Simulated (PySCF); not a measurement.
# NMR shielding calculation of C6H11B2N

- system: C6H11B2N
- method: GIAO PBE0/pcSseg-1 NMR shielding, non-relativistic, gas phase (PySCF 2.14.0)

The geometry comes from this level: GFN2-xTB. It belongs to a series of runs on one base structure; here: CH2 inserted into a C-C bond. Figures and captions count atoms from 1; the log counts them from 0 in places.

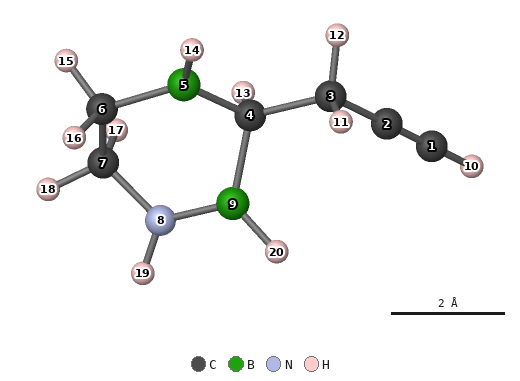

**Figure 1.** The structure as given in the input (ball-and-stick view, seen at a tilt; atoms are numbered from 1 in the order of the input).

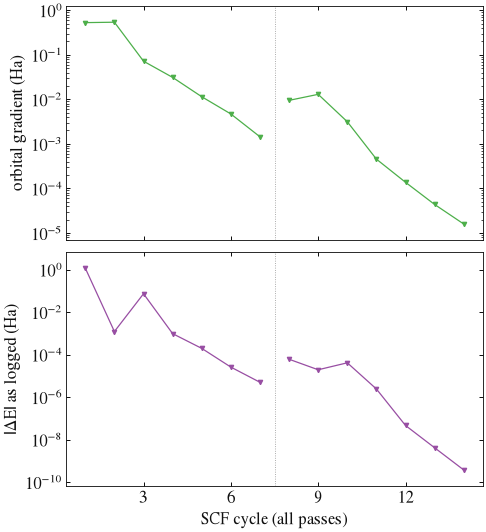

**Figure 2.** Convergence of the self-consistent field: orbital gradient and size of the energy change against the SCF cycle. The dotted line marks the change from a coarse to the final integration grid. The first 7 cycles use a coarse grid, the final grid takes over at cycle 8, and the field converges after 14 cycles in all.

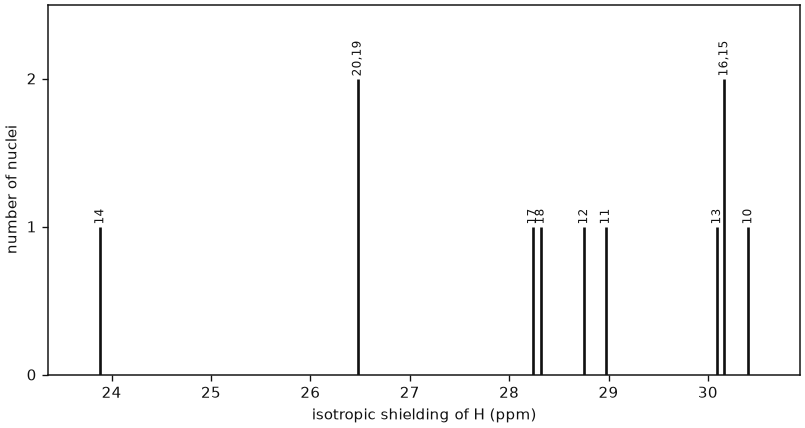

**Figure 3.** Isotropic shieldings of the hydrogen nuclei in this fixed geometry, labelled by atom number; shielding grows to the right, so chemical shift grows to the left. The least shielded is H14 (23.9 ppm), the most shielded H10 (30.4 ppm).

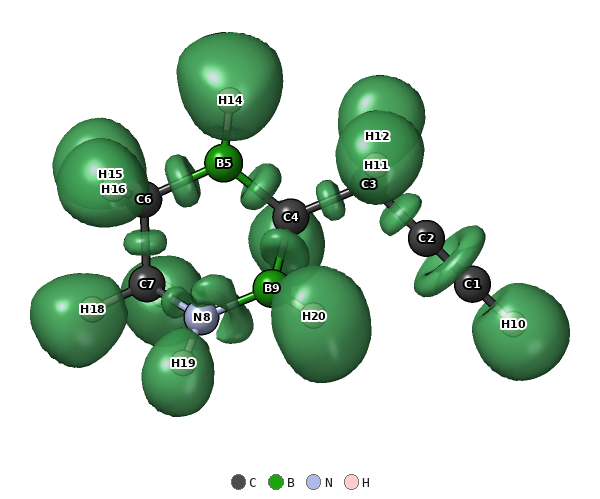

**Figure 4.** Isosurface of the ELF at 0.85 (green), seen face on. Core shells and regions of very low density are left out. Values along some short contacts: C–C (1.20 Å): the ELF peaks at about 0.80 between the atoms; a double or triple bond.

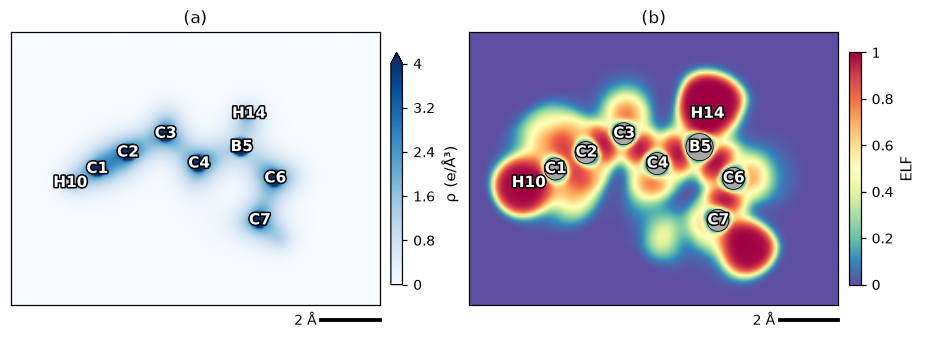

**Figure 5.** (a) total electron density; (b) ELF on the plane of atoms C4, B5 and C6. Grey discs, where drawn, cover atomic cores. C–C (1.20 Å): ρ at the midpoint is about 2.7 e/Å³; the ELF peaks at about 0.80 between the atoms (a double or triple bond). C–B (1.58 Å): ρ is about 1.4 e/Å³ halfway; the ELF peaks at about 1 between the atoms (a shared electron pair).

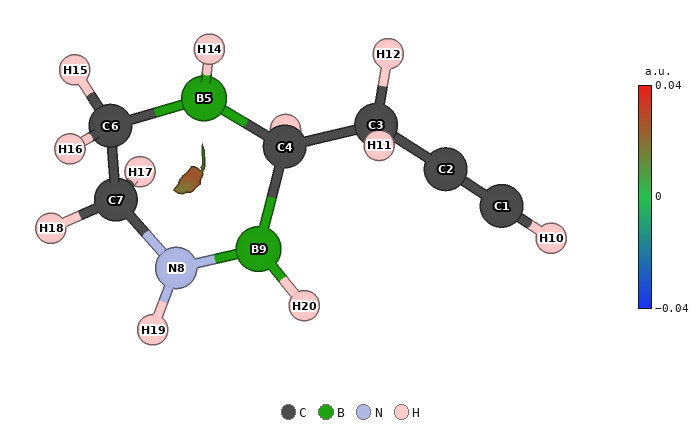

**Figure 6.** Non-covalent interaction (NCI) plot: the surface where the reduced density gradient is 0.4, for densities under 0.05 a.u., coloured by sign(λ₂)ρ; seen at a tilt.

The input and output of the run follow.

Input
```
{"job": {"kind": "nmr", "xc": "PBE0", "basis": "pcSseg-1"}, "charge": 0, "multiplicity": 1}
C      3.487663    -1.195087    -1.228871
C      2.841716    -0.474550    -0.524445
C      2.029061     0.400727     0.294004
C      0.542074     0.312555    -0.091424
B     -0.438750     1.271903     0.648836
C     -1.970085     1.105211     0.291336
C     -2.224360    -0.043398    -0.695400
N     -1.456379    -1.214395    -0.306878
B     -0.120137    -1.143448     0.029807
H      4.062718    -1.831480    -1.832426
H      2.155357     0.119575     1.342919
H      2.392912     1.426876     0.173567
H      0.458938     0.530489    -1.165050
H     -0.109498     2.019351     1.490957
H     -2.405401     2.023846    -0.108969
H     -2.520594     0.898172     1.214237
H     -1.916937     0.275991    -1.700718
H     -3.287541    -0.297658    -0.735578
H     -1.981329    -2.073844    -0.298064
H      0.455424    -2.100157     0.379730
```

The first line tells a small driver script what to run in PySCF; the rest is the geometry in Å.

Command:
```bash
OMP_NUM_THREADS=1 python <driver script> task.json out
```

Output
```
coarse grid: 16576 points
cycle   1  E = -339.0900787312  dE =  1.166e+00  |g| = 5.271e-01  |ddm| = 4.119e+00
cycle   2  E = -339.0912929852  dE = -1.214e-03  |g| = 5.386e-01  |ddm| = 1.181e+00
cycle   3  E = -339.1639685143  dE = -7.268e-02  |g| = 7.181e-02  |ddm| = 5.774e-01
cycle   4  E = -339.1649349352  dE = -9.664e-04  |g| = 3.106e-02  |ddm| = 8.277e-02
cycle   5  E = -339.1651303713  dE = -1.954e-04  |g| = 1.144e-02  |ddm| = 2.986e-02
cycle   6  E = -339.1651560816  dE = -2.571e-05  |g| = 4.696e-03  |ddm| = 1.051e-02
cycle   7  E = -339.1651610408  dE = -4.959e-06  |g| = 1.443e-03  |ddm| = 4.059e-03
final grid: 159752 points
cycle   8  E = -339.2148322863  dE = -6.019e-05  |g| = 9.483e-03  |ddm| = 4.723e-02
cycle   9  E = -339.2148130170  dE =  1.927e-05  |g| = 1.295e-02  |ddm| = 2.070e-02
cycle  10  E = -339.2148539764  dE = -4.096e-05  |g| = 3.144e-03  |ddm| = 1.183e-02
cycle  11  E = -339.2148563751  dE = -2.399e-06  |g| = 4.548e-04  |ddm| = 2.342e-03
cycle  12  E = -339.2148564212  dE = -4.604e-08  |g| = 1.374e-04  |ddm| = 4.767e-04
cycle  13  E = -339.2148564253  dE = -4.111e-09  |g| = 4.368e-05  |ddm| = 1.415e-04
cycle  14  E = -339.2148564256  dE = -3.711e-10  |g| = 1.590e-05  |ddm| = 4.010e-05
converged SCF energy = -339.2148564256

GIAO shielding tensors (ppm)
atom      isotropic    diamagn.    paramagn.     s11        s22        s33       span
  0 C      113.822     257.338    -143.516     41.013     46.523    253.931    212.919
  1 C       93.587     259.458    -165.871    -13.364      0.618    293.506    306.871
  2 C      165.755     245.259     -79.503    149.854    168.092    179.320     29.466
  3 C      136.980     257.817    -120.837     97.986    142.570    170.384     72.398
  4 B       12.300     190.044    -177.744    -62.281    -17.975    117.156    179.437
  5 C      150.397     254.098    -103.701    130.655    153.502    167.035     36.380
  6 C      141.271     245.185    -103.913    120.845    138.902    164.068     43.223
  7 N      124.413     322.115    -197.702     14.348    151.213    207.678    193.330
  8 B       61.351     197.063    -135.712     26.124     45.095    112.834     86.710
  9 H       30.406      34.074      -3.668     25.066     25.391     40.760     15.694
 10 H       28.972      27.795       1.178     24.398     28.100     34.419     10.021
 11 H       28.753      26.854       1.899     23.399     28.085     34.775     11.376
 12 H       30.092      34.100      -4.008     24.143     32.296     33.837      9.694
 13 H       23.885      30.450      -6.565     17.987     26.337     27.331      9.345
 14 H       30.187      29.958       0.229     25.630     28.359     36.571     10.941
 15 H       30.143      30.382      -0.239     25.354     28.763     36.312     10.959
 16 H       28.240      30.801      -2.562     23.920     27.167     33.633      9.713
 17 H       28.316      28.861      -0.545     23.356     27.933     33.659     10.303
 18 H       26.482      31.892      -5.410     20.561     26.078     32.806     12.245
 19 H       26.470      31.879      -5.409     24.889     25.870     28.651      3.762
```

Results in brief

```tsv
quantity	value
outcome	converged
total energy	−339.214856 hartree
HOMO	−7.39 eV
LUMO	−0.89 eV
dipole moment	2.63 D
isotropic shielding, C	93.6 to 165.8 ppm
isotropic shielding, B	12.3 to 61.4 ppm
isotropic shielding, N	124.4 ppm
isotropic shielding, H	23.9 to 30.4 ppm
hardware	1 CPU thread, shared host
wall time	86 s
peak memory	0.93 GiB
```

Hardware: one thread of Arm Neoverse N1. The machine was shared with other jobs.
